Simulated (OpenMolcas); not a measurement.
**SnF4 (SMILES [F][Sn]([F])([F])[F]): a chain of runs**

Wanted: the energy (HF/ANO-RCC-MB), then a single-point energy (CASSCF(2,2)/ANO-RCC-VDZP), then an energy scan (CASPT2(2,2)/ANO-RCC-VDZP), then the energy along one coordinate (SC-NEVPT2(2,2)/ANO-RCC-VDZP), then an energy scan (MC-PDFT[tPBE](2,2)/ANO-RCC-VDZP) of SnF4. 

The calculation is run with OpenMolcas 26.06.

## Step 1: The structure to begin with

The species is SnF4 (5 atoms), meant as a singlet with charge 0. SMILES: `[F][Sn]([F])([F])[F]`. Geometry: relaxed at PBE0-D4/def2-TZVP.

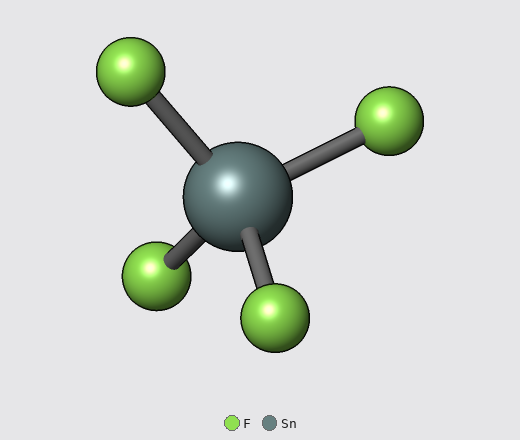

The structure, seen from a chosen angle (fluorine green, tin teal).

## Step 2: The energy at HF/ANO-RCC-MB (DKH2) (run 1)

Contents of input.xyz:

```xyz
5

F      0.130300    -0.871400     1.656700
Sn     0.009900    -0.014700    -0.008300
F     -1.285400     1.340000     0.078100
F     -0.477600    -1.263800    -1.320800
F      1.672500     0.736200    -0.447200
```

Contents of step1.input:

```
>>> EXPORT MOLCAS_PRINT=2

&GATEWAY
 COORD = input.xyz
 BASIS = ANO-RCC-MB
 GROUP = NoSym

&SEWARD

&SCF
 PRORBITALS = 0

&LOCALISATION
 OCCUPIED
 FREEZE
 PIPEK-MEZEY

&LOCALISATION
 FILEORB = $Project.LocOrb
 VIRTUAL
 PIPEK-MEZEY
```

Run with:

```bash
export MOLCAS_MEM=1860
pymolcas step1.input > step1.log
```

Standard output, shortened:

```text
--- Start Module: gateway ---
[...]
--- Stop Module: gateway /rc=_RC_ALL_IS_WELL_ ---
[...]
      Basis functions           47
[...]
       Convergence after   8 Iterations
[...]
::    Total SCF energy                              -6570.4934561110
[...]
      Total spin, S                                     0.0000000000
[...]
      Total electronic charge=   86.000000
      Total            charge=   -0.000000
[...]
      Dipole Moment (debye):
      Origin of the operator (angstrom)=    0.0099   -0.0147   -0.0083
                   X= -5.5767E-04               Y=  5.6894E-04               Z=  2.7822E-06           Total=  7.9668E-04
      Quadrupole Moment (debye*angstrom):
[...]
--- Start Module: localisation ---
[...]
--- Stop Module: localisation /rc=_RC_ALL_IS_WELL_ ---
--- Start Module: localisation ---
[...]
--- Stop Module: localisation /rc=_RC_ALL_IS_WELL_ ---
[...]
```

Run time: 15 s. Hardware: 1 thread of AMD EPYC 7R43 (Zen 3), shared host; peak memory 0.4 GiB.

## Step 3: The energy at CASSCF(2,2)/ANO-RCC-VDZP (DKH2, RICD fitting) (run 2)

input.xyz is that of step 2.

Contents of step2.inp:

```
&GATEWAY
Coord = input.xyz
Basis = ANO-RCC-MB
Group = NoSym
&SEWARD
&RASSCF
FileOrb = $CurrDir/step1.LocOrb
Alter = 2
1 42 43
1 44 46
Spin = 1
Nactel = 2 0 0
Inactive = 42
Ras2 = 2
OrbListing = Nothing
>>> COPY $Project.RunFile RUNFIL1
>>> COPY $Project.RasOrb INPORB
&GATEWAY
Coord = input.xyz
Basis = ANO-RCC-VDZP
Group = NoSym
RICD
&SEWARD
>>> COPY $Project.RunFile RUNFIL2
&EXPBAS
&RASSCF
FileOrb = $Project.ExpOrb
Spin = 1
Nactel = 2 0 0
Inactive = 42
Ras2 = 2
OrbListing = Nothing
```

Run with:

```bash
export MOLCAS_MEM=1860
pymolcas step2.inp > step2.log
```

Standard output, shortened:

```text
--- Start Module: gateway ---
[...]
      Basis functions           47
[...]
      Number of active orbitals                  2
[...]
      Spin quantum number                      0.0
[...]
      Active orbitals                            2
[...]
      Number of CSFs                             3
[...]
      Number of root(s) required                 1
[...]
      Convergence after 11 iterations
[...]
      printout of CI-coefficients larger than  0.05 for root  1
      energy=   -6570.507692
      conf/sym  11     Coeff  Weight
             1  20   0.99259 0.98524
             3  02  -0.12149 0.01476
      Natural orbitals and occupation numbers for root  1
      sym 1:   1.970478   0.029522
      ************************************************************************************************************************
      *                                                    Final results                                                     *
[...]
::    RASSCF root number  1 Total energy:  -6570.50769165
[...]
      Basis functions           99
[...]
      Convergence after 18 iterations
[...]
::    RASSCF root number  1 Total energy:  -6570.81257567
[...]
      Total electronic charge=   86.000000
      Total            charge=   -0.000000
[...]
```

Wall time 58 s (1 thread of AMD EPYC 7R43 (Zen 3), shared host); peak memory 0.41 GiB.

## Step 4: The energy along one coordinate at CASPT2(2,2)/ANO-RCC-VDZP (DKH2, RICD fitting, ipea shift 0.25 Eh, pt2 variant SS) (run 3)

Contents of step3.inp:

```
>>> COPY $CurrDir/step2.RasOrb $Project.RasOrb
>>> ForEach K in (1, 2, 3, 4, 5, 6, 7, 8, 9)
&gateway
coord
$CurrDir/point$K.xyz
basis
ANO-RCC-VDZP
group
NoSym
ricd
&seward
&rasscf
fileorb
$Project.RasOrb
spin
1
nactel
2 0 0
inactive
42
ras2
2
orblisting
Nothing
&caspt2
imaginary
0.2
frozen
22
>>> EndDo
```

Run with:

```bash
export MOLCAS_MEM=1860
pymolcas step3.inp > step3.log
```

Standard output:

```text
--- Start Module: gateway ---

                                              &GATEWAY

                       available to each process: 1.9 GB of memory, 1 thread

++    Symmetry information:
      ---------------------

                    Character Table for C1

                             E
                    a        1  x, y, xy, Rz, z, xz, Ry, yz, Rx, I
--

++    Basis set information:
      ----------------------

      Basis set label: F.ANO-RCC...3S2P1D.

      Electronic valence basis set:
      ------------------
      Associated Effective Charge   9.000000 au
      Associated Actual Charge      9.000000 au
      Nuclear Model: Point charge

      Shell  nPrim  nBasis  Cartesian Spherical Contaminant
         s      14       3        X
         p       9       2        X
         d       4       1                 X

      Basis set label: SN.ANO-RCC...6S5P3D1F.

      Electronic valence basis set:
      ------------------
      Associated Effective Charge  50.000000 au
      Associated Actual Charge     50.000000 au
      Nuclear Model: Point charge

      Shell  nPrim  nBasis  Cartesian Spherical Contaminant
         s      22       6        X
         p      19       5        X
         d      13       3                 X
         f       5       1                 X

      Basis set label: F.ANO-RCC...3S2P1D.

      Electronic valence basis set:
      ------------------
      Associated Effective Charge   9.000000 au
      Associated Actual Charge      9.000000 au
      Nuclear Model: Point charge

      Shell  nPrim  nBasis  Cartesian Spherical Contaminant
         s      14       3        X
         p       9       2        X
         d       4       1                 X
--

++    Molecular structure info:
      -------------------------

                    ************************************************
                    **** Cartesian Coordinates / bohr, angstrom ****
                    ************************************************

     Center  Label                x              y              z                     x              y              z
        1      F1               0.223515      -1.485068       2.816561              0.118279      -0.785864       1.490460
        2      SN2              0.018708      -0.027779      -0.015685              0.009900      -0.014700      -0.008300
        3      F3              -2.429054       2.532233       0.147588             -1.285400       1.340000       0.078100
        4      F4              -0.902533      -2.388236      -2.495950             -0.477600      -1.263800      -1.320800
        5      F5               3.160567       1.391216      -0.845086              1.672500       0.736200      -0.447200

                    ***************************************
                    *    InterNuclear Distances / bohr    *
                    ***************************************

               1 F1            2 SN2           3 F3            4 F4            5 F5
    1 F1       0.000000
    2 SN2      3.191748        0.000000
    3 F3       5.504384        3.545682        0.000000
    4 F4       5.505132        3.545724        5.790473        0.000000
    5 F5       5.505174        3.545804        5.790611        5.789507        0.000000

                    *******************************************
                    *    InterNuclear Distances / angstrom    *
                    *******************************************

               1 F1            2 SN2           3 F3            4 F4            5 F5
    1 F1       0.000000
    2 SN2      1.689000        0.000000
    3 F3       2.912795        1.876294        0.000000
    4 F4       2.913190        1.876316        3.064186        0.000000
    5 F5       2.913213        1.876359        3.064260        3.063675        0.000000
--

            Nuclear Potential Energy            607.83750951 au

--- Stop Module: gateway /rc=_RC_ALL_IS_WELL_ ---
--- Module gateway spent 13 seconds ---

--- Start Module: seward ---

                                              &SEWARD

                       available to each process: 1.9 GB of memory, 1 thread

               SEWARD will generate:
                  Multipole Moment integrals up to order  2
                  Kinetic Energy integrals
                  Nuclear Attraction integrals (point charge)
                  One-Electron Hamiltonian integrals
                  Velocity integrals
                  Relativistic Douglas-Kroll-Hess integrals:
                    - Parametrization         : EXP
                    - DKH order of Hamiltonian: 2
                    - DKH order of Properties : 0
                         - multipole moment operators
                         - electric potential operators
                         - contact operators
                  Orbital angular momentum around (  0.0165  -0.0121  -0.0462 )
                  Velocity quadrupole around (  0.0165  -0.0121  -0.0462 )
                  Atomic mean-field integrals
                  RI decomposed two-electron repulsion integrals stored Cholesky style
                   - acCD auxiliary basis
                   - CD Threshold:   1.00E-04

                   Integrals are discarded if absolute value <: 1.00E-14
                   Integral cutoff threshold is set to       <: 1.00E-16

            Nuclear Potential Energy            607.83750951 au

      Basis set specifications :
      Symmetry species         a
      Basis functions           99

--- Stop Module: seward /rc=_RC_ALL_IS_WELL_ ---
--- Module seward spent 8 seconds ---

--- Start Module: rasscf ---

                                              &RASSCF

[... 97 lines left out ...]
      Convergence after 12 iterations
[... 12 lines left out ...]
      conf/sym  11     Coeff  Weight
[... 14 lines left out ...]
      RASSCF energy for state  1                  -6570.78363342
[... 42 lines left out ...]
      Dipole Moment (debye):
[... 131 lines left out ...]
      Imaginary shift                            0.20
[... 49 lines left out ...]
      Total energy:           -6571.9455187197
[... 264 lines left out ...]
                                         RASSCF iterations: Energy and convergence statistics
[... 22 lines left out ...]
      energy=   -6570.812571
[... 11 lines left out ...]
++    Final optimization conditions:
[... 17 lines left out ...]
      Von Neumann Entropy (Root   1) =  0.09662
[... 119 lines left out ...]
 ###    WARNING: User changed nr of frozen orbitals.                         ###
[... 89 lines left out ...]
      Reference energy:       -6570.8125708389
[... 194 lines left out ...]
      Nuclear repulsion energy =  578.02573507
[... 90 lines left out ...]
      printout of CI-coefficients larger than  0.05 for root  1
[... 9 lines left out ...]
      *                                                    Final results                                                     *
[... 19 lines left out ...]
::    RASSCF root number  1 Total energy:  -6570.80183766
[... 108 lines left out ...]
      Spin density orbitals for root   1 are written to the SPDORB.1 file
[... 99 lines left out ...]
  FINAL CASPT2 RESULT:
[... 27 lines left out ...]
::    CASPT2 Root  1     Total energy:  -6571.96317422
[... 258 lines left out ...]
      Note: transformation to natural orbitals
[... 8 lines left out ...]
      Natural orbitals and occupation numbers for root  1
[... 20 lines left out ...]
      Final state energy(ies):
[... 110 lines left out ...]
      Natural orbitals for root   1 are written to the RASORB.1 file
[... 72 lines left out ...]
 Compute H0 matrices for state    1
[... 34 lines left out ...]
      Reference weight:           0.78431
[... 273 lines left out ...]
      Convergence after 17 iterations
[... 12 lines left out ...]
      conf/sym  11     Coeff  Weight
[... 14 lines left out ...]
      RASSCF energy for state  1                  -6570.72255004
[... 42 lines left out ...]
      Dipole Moment (debye):
[... 132 lines left out ...]
      Imaginary shift                            0.20
[... 49 lines left out ...]
      Total energy:           -6571.8694281035
[... 266 lines left out ...]
                                         RASSCF iterations: Energy and convergence statistics
[... 22 lines left out ...]
      energy=   -6570.697179
[... 11 lines left out ...]
++    Final optimization conditions:
[... 17 lines left out ...]
      Von Neumann Entropy (Root   1) =  0.85549
[... 119 lines left out ...]
 ###    WARNING: User changed nr of frozen orbitals.                         ###
[... 86 lines left out ...]
      Reference energy:       -6570.6971794850
[... 198 lines left out ...]
      Nuclear repulsion energy =  513.38740361
[... 90 lines left out ...]
      printout of CI-coefficients larger than  0.05 for root  1
[... 9 lines left out ...]
      *                                                    Final results                                                     *
[... 19 lines left out ...]
::    RASSCF root number  1 Total energy:  -6570.68943166
[... 109 lines left out ...]
      Spin density orbitals for root   1 are written to the SPDORB.1 file
[... 96 lines left out ...]
  FINAL CASPT2 RESULT:
[... 30 lines left out ...]
::    CASPT2 Root  1     Total energy:  -6571.81679855
[... 258 lines left out ...]
      Note: transformation to natural orbitals
[... 8 lines left out ...]
      Natural orbitals and occupation numbers for root  1
[... 20 lines left out ...]
      Final state energy(ies):
[... 111 lines left out ...]
      Natural orbitals for root   1 are written to the RASORB.1 file
[... 72 lines left out ...]
 Compute H0 matrices for state    1
[... 31 lines left out ...]
      Reference weight:           0.79117
[... 275 lines left out ...]
      Convergence after  7 iterations
[... 12 lines left out ...]
      conf/sym  11     Coeff  Weight
[... 14 lines left out ...]
      RASSCF energy for state  1                  -6570.68826790
[... 42 lines left out ...]
      Dipole Moment (debye):
[... 60 lines left out ...]
      NBO located      1.000 non-bonded electrons on atom SN2
      NBO located      1.000 non-bonded electrons on atom SN2
      NBO located      1.000 non-bonded electrons on atom SN2
      NBO located      1.013 non-bonded electrons on atom F3
      NBO located      1.000 non-bonded electrons on atom F3
      NBO located      0.999 non-bonded electrons on atom F3
      NBO located      1.000 non-bonded electrons on atom F4
      NBO located      1.019 non-bonded electrons on atom F4
      NBO located      1.008 non-bonded electrons on atom F4
      NBO located      1.000 non-bonded electrons on atom F5
      NBO located      1.013 non-bonded electrons on atom F5
      NBO located      1.004 non-bonded electrons on atom F5
      The remaining    8.173 electrons are to be considered as diffuse
--

--

      Average orbitals are written to the RASORB file
      Natural orbitals for root   1 are written to the RASORB.1 file
      Spin density orbitals for root   1 are written to the SPDORB.1 file

--- Stop Module: rasscf /rc=_RC_ALL_IS_WELL_ ---
--- Module rasscf spent 8 seconds ---

--- Start Module: caspt2 ---

                                              &CASPT2

                       available to each process: 1.9 GB of memory, 1 thread

 ###############################################################################
 ###    WARNING: User changed nr of frozen orbitals.                         ###
 ###############################################################################

++    Wave function specifications:
      -----------------------------

      Number of closed shell electrons          40
      Number of electrons in active shells       2
      Max number of holes in RAS1 space          0
      Max number of electrons in RAS3 space      0
      Number of inactive orbitals               20
      Number of active orbitals                  2
      Number of secondary orbitals              55
      Spin quantum number                      0.0
      State symmetry                             1
      Number of CSFs                             3
      Number of CASSCF root(s) available         1
      CASPT2 state passed to geometry opt.       1
      A file JOBMIX will be created
      This is a CASSCF or RASSCF reference function
--

++    Orbital specifications:
      -----------------------

      Symmetry species                           1
                                                 a
      Frozen orbitals                           22
      Inactive orbitals                         20
      Active orbitals                            2
      Secondary orbitals                        55
      Deleted orbitals                           0
      Number of basis functions                 99
--

++    CASPT2 specifications:
      ----------------------

      Type of calculation                        SS-CASPT2
      Fock operator                              state-specific
      IPEA shift                                 0.25
      Real shift                                 0.00
      Imaginary shift                            0.20
      The input orbitals will be transformed to quasi-canonical
--

--------------------------------------------------------------------------------
 Estimated memory requirements:
  POLY3 :                   250070
  RHS:                      920516
  SIGMA :                   896800
  PRPCTL:                        0
 Available workspace:    232485612

++ CASPT2 computation for group   1

********************************************************************************
 Multi-State initialization phase begins for group   1
--------------------------------------------------------------------------------
********************************************************************************
 Compute H0 matrices for state    1
--------------------------------------------------------------------------------
--------------------------------------------------------------------------------
 H0 matrices have been computed.

********************************************************************************
  CASPT2 EQUATION SOLUTION
--------------------------------------------------------------------------------

  Total nr of CASPT2 parameters:
   Before reduction:      786875
   After  reduction:      776850

 Variance of |WF0>:       5.7838441405

 The contributions to the second order correlation energy in atomic units.
-----------------------------------------------------------------------------------------------------------------------------
  IT.      VJTU        VJTI        ATVX        AIVX        VJAI        BVAT        BJAT        BJAI        TOTAL       RNORM
-----------------------------------------------------------------------------------------------------------------------------
   1    -0.000000   -0.000001   -0.000000   -0.011745   -0.038136   -0.000002   -0.073520   -0.997888   -1.121293    0.000913
   2    -0.000000   -0.000001   -0.000000   -0.011767   -0.038145   -0.000002   -0.073576   -0.997894   -1.121384    0.000057
   3    -0.000000   -0.000001   -0.000000   -0.011767   -0.038145   -0.000002   -0.073576   -0.997894   -1.121385    0.000007
-----------------------------------------------------------------------------------------------------------------------------

  FINAL CASPT2 RESULT:

      Reference energy:       -6570.6882679023
      E2 (Non-variational):      -1.1213840419
      Shift correction:          -0.0031171775
      E2 (Variational):          -1.1245012194
      Total energy:           -6571.8127691217
      Residual norm:              0.0000005106
      Reference weight:           0.79121

      Contributions to the CASPT2 correlation energy
      Active & Virtual Only:         -0.0000022467
      One Inactive Excited:          -0.0853428299
      Two Inactive Excited:          -1.0360389654

++ Denominators, etc.
--------------------------------------------------------------------------------------------------------------
 Report on small energy denominators, large coefficients, and large energy contributions.
CASE  SYMM ACTIVE-MIX  NON-ACTIVE INDICES          DENOMINATOR     RHS VALUE       COEFFICIENT     CONTRIBUTION
AIVX     1  Mu1.0003  In1.026 Se1.080               4.50975869      0.18714348     -0.04124266     -0.00771829
VJAIP    1  Mu1.0001  Se1.081 In1.033 In1.026       4.81546642      0.13391780     -0.02764377     -0.00370199
VJAIP    1  Mu1.0001  Se1.082 In1.034 In1.026       4.81546643     -0.13391780      0.02764377     -0.00370199
[... 12 lines of this table left out ...]
BJAIM    1  Se1.083 In1.033 Se1.083 In1.034         6.96574533      0.25453816     -0.03651131     -0.00929352
--

   (Skipping property calculation,
    use PROP keyword to activate)
--

  Total CASPT2 energies:
::    CASPT2 Root  1     Total energy:  -6571.81276912

  A NEW JOBIPH FILE NAMED 'JOBMIX' IS PREPARED.
********************************************************************************
--- Stop Module: caspt2 /rc=_RC_ALL_IS_WELL_ ---
--- Module caspt2 spent 3 seconds ---

>>> END FOREACH

.##################.
.# Happy landing! #.
.##################.

    Timing: Wall=311.43 User=279.53 System=26.84
```

Run time: 5.2 min. Hardware: 1 thread of AMD EPYC 7R43 (Zen 3), shared host; peak memory 0.37 GiB.

The scan, from its lowest point:

```csv
Sn2–F1 (Å),energy (kJ/mol)
1.689,76.6
1.876,0.0
2.064,30.3
2.345,135.8
2.721,276.4
3.190,377.9
3.753,414.6
4.503,423.3
5.629,425.2
```

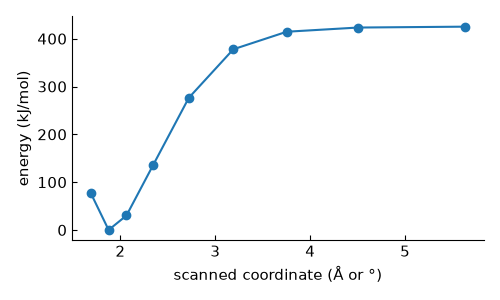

Energy along the scan.

[end of part 1 of 3]
